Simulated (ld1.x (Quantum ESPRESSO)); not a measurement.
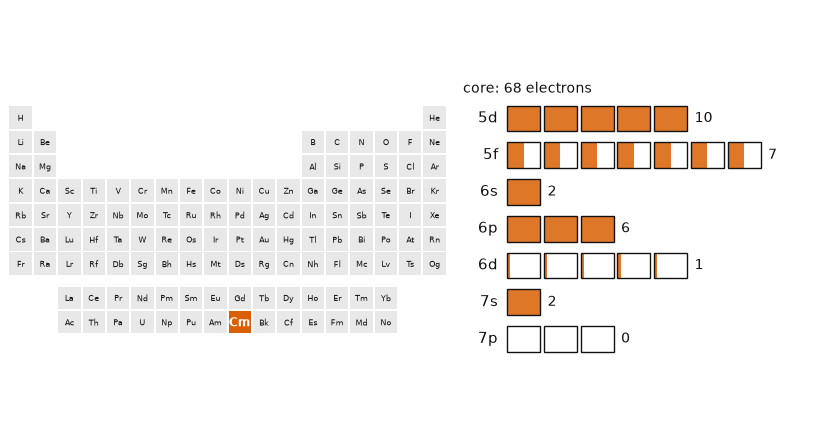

**Figure 1.** Left, the place of curium in the periodic table; right, the valence shells of the reference configuration: a box for each of the 2l + 1 orbitals, shaded by the share of the shell that is filled, with the electron count at the right.

## Pseudopotential generation: Cm (part 1 of 2)

Curium (Cm, Z = 96), core [Xe] 4f14, reference valence 5d10 5f7 6s2 6p6 6d1 7s2 7p0, valence charge 28. Computed at this level: PAW potential, LDA (PZ), scalar-relativistic, made with ld1.x (Quantum ESPRESSO) 7.5.

Output:
```
     Program LD1 v.7.5
     --------------------------- All-electron run ----------------------------

     Cm
     scalar relativistic calculation

     atomic number is 96.00
     dft =PZ   lsd =0 sic =0 latt =0  beta=0.20 tr2=1.0E-14
     Exchange-correlation= PZ
                           (   1   1   0   0   0   0   0)
     mesh =1295 r(mesh) = 100.54967 a.u. xmin = -7.00 dx = 0.01250
     1 Ry =  13.60569312 eV, c = 137.03599908

     n l     nl                  e(Ry)          e(Ha)          e(eV)
     1 0     1S 1( 2.00)     -9473.3320     -4736.6660   -128891.2485
     2 0     2S 1( 2.00)     -1800.9682      -900.4841    -24503.4205
     2 1     2P 1( 6.00)     -1471.4568      -735.7284    -20020.1894
     3 0     3S 1( 2.00)      -461.1014      -230.5507     -6273.6037
     3 1     3P 1( 6.00)      -370.6581      -185.3291     -5043.0610
     4 0     4S 1( 2.00)      -120.5533       -60.2767     -1640.2112
     4 1     4P 1( 6.00)       -91.0864       -45.5432     -1239.2941
     3 2     3D 1(10.00)      -297.6779      -148.8389     -4050.1138
     5 0     5S 1( 2.00)       -27.5225       -13.7613      -374.4630
     5 1     5P 1( 6.00)       -18.1852        -9.0926      -247.4218
     4 2     4D 1(10.00)       -63.3572       -31.6786      -862.0185
     6 0     6S 1( 2.00)        -4.1362        -2.0681       -56.2756
     5 2     5D 1(10.00)        -8.8954        -4.4477      -121.0281
     4 3     4F 1(14.00)       -34.5929       -17.2965      -470.6605
     6 1     6P 1( 6.00)        -1.9182        -0.9591       -26.0987
     5 3     5F 1( 7.00)        -0.5085        -0.2542        -6.9180
     6 2     6D 1( 1.00)        -0.1603        -0.0801        -2.1803
     7 0     7S 1( 2.00)        -0.3462        -0.1731        -4.7106
     7 1     7P 1( 0.00)        -0.0870        -0.0435        -1.1835

     final scf error:  4.8E-15 reached in  37 iterations

     Etot =  -62420.767142 Ry,  -31210.383571 Ha, -849277.802242 eV

     Ekin =   74968.298155 Ry,   37484.149077 Ha, 1019995.658647 eV
     Encl = -159461.817523 Ry,  -79730.908761 Ha,-2169588.554048 eV
     Eh   =   23062.554227 Ry,   11531.277113 Ha,  313782.035438 eV
     Exc  =    -989.802001 Ry,    -494.901001 Ha,  -13466.942280 eV

     normalization and overlap integrals

     s(1S/1S) =  1.000000  <r> =   0.0128  <r2> =    0.0002  r(max) =   0.0075
     s(2S/2S) =  1.000000  <r> =   0.0537  <r2> =    0.0034  r(max) =   0.0450
     s(2P/2P) =  1.000000  <r> =   0.0507  <r2> =    0.0032  r(max) =   0.0392
     s(3S/3S) =  1.000000  <r> =   0.1386  <r2> =    0.0220  r(max) =   0.1285
     s(3P/3P) =  1.000000  <r> =   0.1439  <r2> =    0.0241  r(max) =   0.1318
     s(4S/4S) =  1.000000  <r> =   0.2988  <r2> =    0.1007  r(max) =   0.2860
     s(4P/4P) =  1.000000  <r> =   0.3240  <r2> =    0.1191  r(max) =   0.3082
     s(3D/3D) =  1.000000  <r> =   0.1312  <r2> =    0.0201  r(max) =   0.1079
     s(5S/5S) =  1.000000  <r> =   0.6123  <r2> =    0.4191  r(max) =   0.5831
     s(5P/5P) =  1.000000  <r> =   0.6921  <r2> =    0.5375  r(max) =   0.6526
     s(4D/4D) =  1.000000  <r> =   0.3353  <r2> =    0.1292  r(max) =   0.3082
     s(6S/6S) =  1.000000  <r> =   1.3421  <r2> =    2.0131  r(max) =   1.2345
     s(5D/5D) =  1.000000  <r> =   0.8044  <r2> =    0.7346  r(max) =   0.7303
     s(4F/4F) =  1.000000  <r> =   0.3276  <r2> =    0.1250  r(max) =   0.2653
     s(6P/6P) =  1.000000  <r> =   1.6829  <r2> =    3.1950  r(max) =   1.4891
     s(5F/5F) =  1.000000  <r> =   1.2318  <r2> =    1.8805  r(max) =   0.9145
     s(6D/6D) =  1.000000  <r> =   3.1701  <r2> =   12.2565  r(max) =   2.2494
     s(7S/7S) =  1.000000  <r> =   3.7907  <r2> =   16.2886  r(max) =   3.2322
     s(7P/7P) =  1.000000  <r> =   5.8255  <r2> =   39.0976  r(max) =   4.7619

     ------------------------ End of All-electron run ------------------------

     --------------------- Generating PAW atomic setup --------------------

      Generating local potential from pseudized AE potential:
      Matching radius rcloc =   1.1000

      Local pseudo, rcloc= 1.089 Estimated cut-off energy=    21.09 Ry

      Computing core charge for nlcc:

       r > 0.55 : true rho core
      Core charge pseudized with two Bessel functions
      Integrated core pseudo-charge :  31.21
      Wfc-us  6S rcutus= 2.140  Estimated cut-off energy=    12.19 Ry
      Wfc-us  7S rcutus= 2.140  Estimated cut-off energy=    24.35 Ry
      Wfc-us  6P rcutus= 2.613  Estimated cut-off energy=    12.55 Ry
      Wfc-us  7P rcutus= 2.613  Estimated cut-off energy=    23.03 Ry
      Wfc-us  5D rcutus= 1.145  Estimated cut-off energy=    92.43 Ry
      Wfc-us  6D rcutus= 1.145  Estimated cut-off energy=   156.07 Ry
      Wfc-us  5F rcutus= 1.709  Estimated cut-off energy=    54.66 Ry
      Wfc-us  5F rcutus= 1.709  Estimated cut-off energy=    64.03 Ry

     Required augmentation: BESSEL   radius:    1.000000
     Suggested rho cutoff for augmentation: 151.34 Ry

     Estimated PAW energy =-1562.992270 Ryd

     The PAW screened D coefficients
    28.34555    14.11424     0.00000     0.00000     0.00000     0.00000
     0.00000     0.00000
    14.11424     7.02382     0.00000     0.00000     0.00000     0.00000
     0.00000     0.00000
     0.00000     0.00000     3.20971     2.35690     0.00000     0.00000
     0.00000     0.00000
     0.00000     0.00000     2.35690     1.36876     0.00000     0.00000
     0.00000     0.00000
     0.00000     0.00000     0.00000     0.00000     0.07547     1.17856
     0.00000     0.00000
     0.00000     0.00000     0.00000     0.00000     1.17856     0.26306
     0.00000     0.00000
     0.00000     0.00000     0.00000     0.00000     0.00000     0.00000
    -0.83453    -0.39607
     0.00000     0.00000     0.00000     0.00000     0.00000     0.00000
    -0.39607    -0.17505

     The PAW descreened D coefficients (US)
   -11.09695    -5.93979     0.00000     0.00000     0.00000     0.00000
     0.00000     0.00000
    -5.93979    -3.00010     0.00000     0.00000     0.00000     0.00000
     0.00000     0.00000
     0.00000     0.00000     4.41681    -5.71064     0.00000     0.00000
     0.00000     0.00000
     0.00000     0.00000    -5.71064    -4.18459     0.00000     0.00000
     0.00000     0.00000
     0.00000     0.00000     0.00000     0.00000     3.76187    -1.52722
     0.00000     0.00000
     0.00000     0.00000     0.00000     0.00000    -1.52722    -1.62225
     0.00000     0.00000
     0.00000     0.00000     0.00000     0.00000     0.00000     0.00000
    18.61992    11.29286
     0.00000     0.00000     0.00000     0.00000     0.00000     0.00000
    11.29286     6.85802

     ------------------- End of pseudopotential generation -------------------

     --------------------------- All-electron run ----------------------------

     Cm
     scalar relativistic calculation

     atomic number is 96.00
     dft = SLA  PZ   NOGX NOGC   lsd =0 sic =0 latt =0  beta=0.20 tr2=1.0E-14
     Exchange-correlation=  SLA  PZ   NOGX NOGC
                           (   1   1   0   0   0   0   0)
     mesh =1295 r(mesh) = 100.54967 a.u. xmin = -7.00 dx = 0.01250
     1 Ry =  13.60569312 eV, c = 137.03599908

     n l     nl                  e(Ry)          e(Ha)          e(eV)
     1 0     1S 1( 2.00)     -9473.3320     -4736.6660   -128891.2485
     2 0     2S 1( 2.00)     -1800.9682      -900.4841    -24503.4205
     2 1     2P 1( 6.00)     -1471.4568      -735.7284    -20020.1894
     3 0     3S 1( 2.00)      -461.1014      -230.5507     -6273.6037
     3 1     3P 1( 6.00)      -370.6581      -185.3291     -5043.0610
     4 0     4S 1( 2.00)      -120.5533       -60.2767     -1640.2112
     4 1     4P 1( 6.00)       -91.0864       -45.5432     -1239.2941
     3 2     3D 1(10.00)      -297.6779      -148.8389     -4050.1138
     5 0     5S 1( 2.00)       -27.5225       -13.7613      -374.4630
     5 1     5P 1( 6.00)       -18.1852        -9.0926      -247.4218
     4 2     4D 1(10.00)       -63.3572       -31.6786      -862.0185
     6 0     6S 1( 2.00)        -4.1362        -2.0681       -56.2756
     5 2     5D 1(10.00)        -8.8954        -4.4477      -121.0281
     4 3     4F 1(14.00)       -34.5929       -17.2965      -470.6605
     6 1     6P 1( 6.00)        -1.9182        -0.9591       -26.0987
     5 3     5F 1( 7.00)        -0.5085        -0.2542        -6.9180
     6 2     6D 1( 1.00)        -0.1603        -0.0801        -2.1803
     7 0     7S 1( 2.00)        -0.3462        -0.1731        -4.7106
     7 1     7P 1( 0.00)        -0.0870        -0.0435        -1.1835

     final scf error:  4.8E-15 reached in  37 iterations

     Etot =  -62420.767142 Ry,  -31210.383571 Ha, -849277.802242 eV

     Ekin =   74968.298155 Ry,   37484.149077 Ha, 1019995.658647 eV
     Encl = -159461.817523 Ry,  -79730.908761 Ha,-2169588.554048 eV
     Eh   =   23062.554227 Ry,   11531.277113 Ha,  313782.035438 eV
     Exc  =    -989.802001 Ry,    -494.901001 Ha,  -13466.942280 eV

     normalization and overlap integrals

     s(1S/1S) =  1.000000  <r> =   0.0128  <r2> =    0.0002  r(max) =   0.0075
     s(2S/2S) =  1.000000  <r> =   0.0537  <r2> =    0.0034  r(max) =   0.0450
     s(2P/2P) =  1.000000  <r> =   0.0507  <r2> =    0.0032  r(max) =   0.0392
     s(3S/3S) =  1.000000  <r> =   0.1386  <r2> =    0.0220  r(max) =   0.1285
     s(3P/3P) =  1.000000  <r> =   0.1439  <r2> =    0.0241  r(max) =   0.1318
     s(4S/4S) =  1.000000  <r> =   0.2988  <r2> =    0.1007  r(max) =   0.2860
     s(4P/4P) =  1.000000  <r> =   0.3240  <r2> =    0.1191  r(max) =   0.3082
     s(3D/3D) =  1.000000  <r> =   0.1312  <r2> =    0.0201  r(max) =   0.1079
     s(5S/5S) =  1.000000  <r> =   0.6123  <r2> =    0.4191  r(max) =   0.5831
     s(5P/5P) =  1.000000  <r> =   0.6921  <r2> =    0.5375  r(max) =   0.6526
     s(4D/4D) =  1.000000  <r> =   0.3353  <r2> =    0.1292  r(max) =   0.3082
     s(6S/6S) =  1.000000  <r> =   1.3421  <r2> =    2.0131  r(max) =   1.2345
     s(5D/5D) =  1.000000  <r> =   0.8044  <r2> =    0.7346  r(max) =   0.7303
     s(4F/4F) =  1.000000  <r> =   0.3276  <r2> =    0.1250  r(max) =   0.2653
     s(6P/6P) =  1.000000  <r> =   1.6829  <r2> =    3.1950  r(max) =   1.4891
     s(5F/5F) =  1.000000  <r> =   1.2318  <r2> =    1.8805  r(max) =   0.9145
     s(6D/6D) =  1.000000  <r> =   3.1701  <r2> =   12.2565  r(max) =   2.2494
     s(7S/7S) =  1.000000  <r> =   3.7907  <r2> =   16.2886  r(max) =   3.2322
     s(7P/7P) =  1.000000  <r> =   5.8255  <r2> =   39.0976  r(max) =   4.7619

     ------------------------ End of All-electron run ------------------------

     Computing logarithmic derivative in   2.83466
     Computing logarithmic derivative in   2.83466
     Computing the partial wave expansion
     R is outside the sphere for l=    0 j= 0.00
     R is outside the sphere for l=    0 j= 0.00
     R is outside the sphere for l=    1 j= 0.00
     R is outside the sphere for l=    1 j= 0.00
     R is outside the sphere for l=    2 j= 0.00
     R is outside the sphere for l=    2 j= 0.00
     R is outside the sphere for l=    3 j= 0.00
     R is outside the sphere for l=    3 j= 0.00

     ---------------------- Testing the pseudopotential ----------------------

     Cm
     scalar relativistic calculation

     atomic number is 96.00   valence charge is 28.00
     dft = SLA  PZ   NOGX NOGC   lsd =0 sic =0 latt =0  beta=0.20 tr2=1.0E-14
     mesh =1295 r(mesh) = 100.54967 xmin = -7.00 dx = 0.01250

     n l     nl             e AE (Ry)        e PS (Ry)    De AE-PS (Ry)
     3 2     5D   1(10.00)       -8.89540       -8.89484       -0.00057
     4 3     5F   1( 7.00)       -0.50846       -0.50796       -0.00050
     1 0     6S   1( 2.00)       -4.13618       -4.13634        0.00016
     2 1     6P   1( 6.00)       -1.91822       -1.91816       -0.00005
     4 2     6D   1( 1.00)       -0.16025       -0.16016       -0.00009
     2 0     7S   1( 2.00)       -0.34622       -0.34627        0.00004
     3 1     7P   1( 0.00)       -0.08698       -0.08703        0.00004

     eps = 3.2E-15  iter = 19

     Etot =  -62420.767142 Ry,  -31210.383571 Ha, -849277.802242 eV
     Etotps = -1562.992346 Ry,    -781.496173 Ha,  -21265.594212 eV

     Ekin =    1056.521588 Ry,     528.260794 Ha,   14374.708503 eV
     Encl =   -2169.103597 Ry,   -1084.551799 Ha,  -29512.157897 eV
     Ehrt =     539.393861 Ry,     269.696930 Ha,    7338.827341 eV
     Ecxc =    -989.804197 Ry,    -494.902099 Ha,  -13466.972159 eV
     (Ecc =    -149.916944 Ry,     -74.958472 Ha,   -2039.723928 eV)

     ---------------------- End of pseudopotential test ----------------------
```

Output of the test run (extracts):
```
     ---------------------- Testing the pseudopotential ----------------------

     Cm
     scalar relativistic calculation

     atomic number is 96.00   valence charge is 28.00
     dft =SLA  PZ   NOGX NOGC   lsd =0 sic =0 latt =0  beta=0.20 tr2=1.0E-14
     mesh =1295 r(mesh) = 100.54967 xmin = -7.00 dx = 0.01250

     n l     nl             e AE (Ry)        e PS (Ry)    De AE-PS (Ry)
     3 2     5D   1(10.00)       -8.89540       -8.89484       -0.00057
     4 3     5F   1( 7.00)       -0.50846       -0.50796       -0.00050
     1 0     6S   1( 2.00)       -4.13618       -4.13634        0.00016
     2 1     6P   1( 6.00)       -1.91822       -1.91816       -0.00005
     4 2     6D   1( 1.00)       -0.16025       -0.16016       -0.00009
     2 0     7S   1( 2.00)       -0.34622       -0.34627        0.00004
     3 1     7P   1( 0.00)       -0.08698       -0.08703        0.00004

     eps = 3.2E-15  iter = 19

     Etot =  -62420.767142 Ry,  -31210.383571 Ha, -849277.802241 eV
     Etotps = -1562.992346 Ry,    -781.496173 Ha,  -21265.594212 eV

     Ekin =    1056.521588 Ry,     528.260794 Ha,   14374.708504 eV
     Encl =   -2169.103597 Ry,   -1084.551799 Ha,  -29512.157898 eV
     Ehrt =     539.393861 Ry,     269.696930 Ha,    7338.827341 eV
     Ecxc =    -989.804197 Ry,    -494.902099 Ha,  -13466.972159 eV
     (Ecc =    -149.916944 Ry,     -74.958472 Ha,   -2039.723928 eV)

     ---------------------- End of pseudopotential test ----------------------

     ---------------------- Testing the pseudopotential ----------------------

     Cm
     scalar relativistic calculation

     atomic number is 96.00   valence charge is 28.00
     dft =SLA  PZ   NOGX NOGC   lsd =0 sic =0 latt =0  beta=0.20 tr2=1.0E-14
     mesh =1295 r(mesh) = 100.54967 xmin = -7.00 dx = 0.01250

     n l     nl             e AE (Ry)        e PS (Ry)    De AE-PS (Ry)
     3 2     5D   1(10.00)       -9.37355       -9.38497        0.01142  !
     4 3     5F   1( 7.00)       -0.98611       -0.99999        0.01388  !
     1 0     6S   1( 2.00)       -4.61539       -4.61376       -0.00163
     2 1     6P   1( 6.00)       -2.39601       -2.40144        0.00543  !
     4 2     6D   1( 1.00)       -0.59509       -0.59673        0.00163
     2 0     7S   1( 1.00)       -0.74886       -0.74731       -0.00155
     3 1     7P   1( 0.00)       -0.41379       -0.40956       -0.00422

     eps = 6.9E-15  iter = 31

     Etot =  -62420.224297 Ry,  -31210.112148 Ha, -849270.416449 eV
     Etotps = -1562.449713 Ry,    -781.224857 Ha,  -21258.211320 eV
     dEtot_ae =       0.542846 Ry
     dEtot_ps =       0.542633 Ry,   Delta E=       0.000213 Ry

     Ekin =    1058.588744 Ry,     529.294372 Ha,   14402.833597 eV
     Encl =   -2157.579220 Ry,   -1078.789610 Ha,  -29355.360749 eV
     Ehrt =     526.049204 Ry,     263.024602 Ha,    7157.264034 eV
     Ecxc =    -989.508442 Ry,    -494.754221 Ha,  -13462.948202 eV
     (Ecc =    -149.916944 Ry,     -74.958472 Ha,   -2039.723928 eV)

     ---------------------- End of pseudopotential test ----------------------

     ---------------------- Testing the pseudopotential ----------------------

     Cm
     scalar relativistic calculation

     atomic number is 96.00   valence charge is 28.00
     dft =SLA  PZ   NOGX NOGC   lsd =0 sic =0 latt =0  beta=0.20 tr2=1.0E-14
     mesh =1295 r(mesh) = 100.54967 xmin = -7.00 dx = 0.01250

     n l     nl             e AE (Ry)        e PS (Ry)    De AE-PS (Ry)
     3 2     5D   1(10.00)       -9.92467       -9.95566        0.03099  !
     4 3     5F   1( 7.00)       -1.53557       -1.57343        0.03786  !
     1 0     6S   1( 2.00)       -5.16750       -5.16064       -0.00686  !
     2 1     6P   1( 6.00)       -2.94372       -2.95808        0.01436  !
     4 2     6D   1( 1.00)       -1.08752       -1.09282        0.00530  !
     2 0     7S   1( 0.00)       -1.18763       -1.18104       -0.00659  !
     3 1     7P   1( 0.00)       -0.77589       -0.75761       -0.01827  !

     eps = 7.6E-17  iter = 36

     Etot =  -62419.258037 Ry,  -31209.629018 Ha, -849257.269815 eV
     Etotps = -1561.486454 Ry,    -780.743227 Ha,  -21245.105513 eV
     dEtot_ae =       1.509105 Ry
     dEtot_ps =       1.505892 Ry,   Delta E=       0.003214 Ry

     Ekin =    1061.980598 Ry,     530.990299 Ha,   14448.982118 eV
     Encl =   -2145.323187 Ry,   -1072.661593 Ha,  -29188.608926 eV
     Ehrt =     511.055387 Ry,     255.527693 Ha,    6953.262760 eV
     Ecxc =    -989.199252 Ry,    -494.599626 Ha,  -13458.741466 eV
     (Ecc =    -149.916944 Ry,     -74.958472 Ha,   -2039.723928 eV)

     ---------------------- End of pseudopotential test ----------------------

     ---------------------- Testing the pseudopotential ----------------------

     Cm
     scalar relativistic calculation

     atomic number is 96.00   valence charge is 28.00
     dft =SLA  PZ   NOGX NOGC   lsd =0 sic =0 latt =0  beta=0.20 tr2=1.0E-14
     mesh =1295 r(mesh) = 100.54967 xmin = -7.00 dx = 0.01250

     n l     nl             e AE (Ry)        e PS (Ry)    De AE-PS (Ry)
     3 2     5D   1(10.00)      -10.66969      -10.68090        0.01122  !
     4 3     5F   1( 7.00)       -2.27468       -2.28976        0.01508  !
     1 0     6S   1( 2.00)       -5.91299       -5.91581        0.00281
     2 1     6P   1( 6.00)       -3.66985       -3.67788        0.00803  !
     4 2     6D   1( 0.00)       -1.71638       -1.71998        0.00359
     2 0     7S   1( 0.00)       -1.71924       -1.71795       -0.00129
     3 1     7P   1( 0.00)       -1.21188       -1.19554       -0.01635  !

     eps = 2.0E-15  iter = 28

     Etot =  -62417.862032 Ry,  -31208.931016 Ha, -849238.276204 eV
     Etotps = -1560.085299 Ry,    -780.042650 Ha,  -21226.041824 eV
     dEtot_ae =       2.905110 Ry
     dEtot_ps =       2.907047 Ry,   Delta E=      -0.001937 Ry

     Ekin =    1057.374911 Ry,     528.687455 Ha,   14386.318549 eV
     Encl =   -2121.366483 Ry,   -1060.683242 Ha,  -28862.661371 eV
     Ehrt =     492.478233 Ry,     246.239116 Ha,    6700.507707 eV
     Ecxc =    -988.571959 Ry,    -494.285980 Ha,  -13450.206710 eV
     (Ecc =    -149.916944 Ry,     -74.958472 Ha,   -2039.723928 eV)

     ---------------------- End of pseudopotential test ----------------------
```

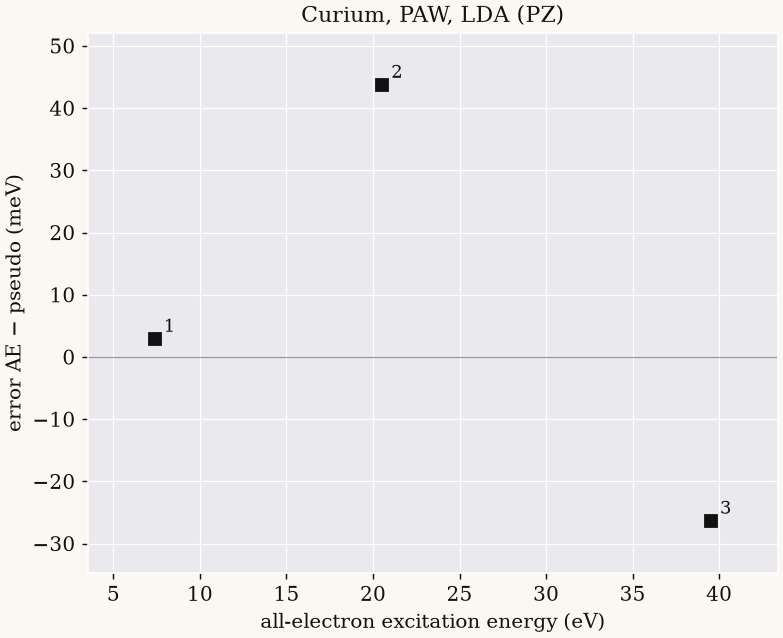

**Figure 2.** Errors, all-electron minus pseudo, of the energies of valence configurations relative to the unpolarised reference 5d10 5f7 6s2 6p6 6d1 7s2 7p0. Points: 1 = 5d10 5f7 6s2 6p6 6d1 7s1 7p0; 2 = 5d10 5f7 6s2 6p6 6d1 7s0 7p0; 3 = 5d10 5f7 6s2 6p6 6d0 7s0 7p0. Not all tests gave a result: test run stopped at test 4 of 9 (negative rho).

- Worst configuration: 5d10 5f7 6s2 6p6 6d1 7s0 7p0 (charge +2): the error is +44 meV on an all-electron energy of +20.53 eV relative to the reference, or 0.21 %.
- Configurations within 10 meV and within 50 meV: 1 and 3 of 3.
- Errors in meV: 5d10 5f7 6s2 6p6 6d1 7s1 7p0: +2.9; 5d10 5f7 6s2 6p6 6d1 7s0 7p0: +44; 5d10 5f7 6s2 6p6 6d0 7s0 7p0: -26. The potential isn't sound: its overlap operator has a negative eigenvalue, -0.36. The s, p and d channels couldn't be tested for ghost states or cutoffs, since the overlap operator isn't positive definite there.

(Continued in part 2.) Outcome of the run: generated, but the overlap operator is not positive, so unusable.

Timing: the run behind this needed 4.4 s of wall time on one thread (processor not recorded).
